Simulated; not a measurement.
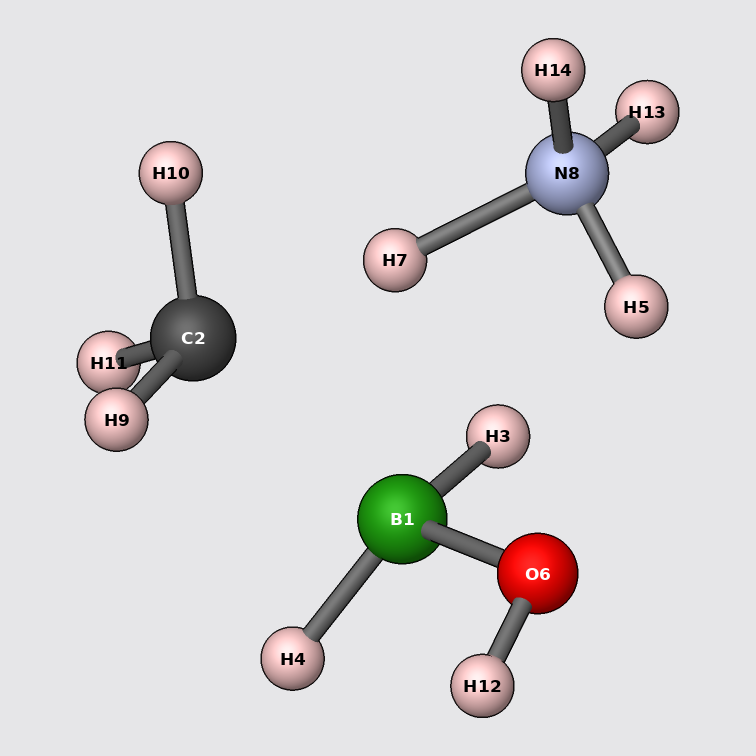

The questions are on Mulliken charges. The computed structure is the end point of a PBE0-D4/def2-TZVP saddle-point search. Properties computed with RKS PBE0-D4/def2-TZVP.

Q: Which atom carries the highest charge (most positive or least negative)?

A: H7 (0.33 e).

Q: And the lowest?

A: O6, N8 (−0.57 e).

List the Mulliken charges.

```csv
atom,value (e)
B1,−0.13
C2,−0.51
H3,−0.06
H4,−0.04
H5,0.31
O6,−0.57
H7,0.33
N8,−0.57
H9,0.13
H10,0.11
H11,0.16
H12,0.31
H13,0.28
H14,0.26
```

Mulliken values depend strongly on the basis set and can even reverse the polarity of a bond.

Time and hardware: the PBE0-D4/def2-TZVP vibrational analysis behind this (14 atoms in its input) took 3.1 min (wall time) on 3 threads of Intel Xeon at 2.3 GHz. The host was shared, and the program was a development build.
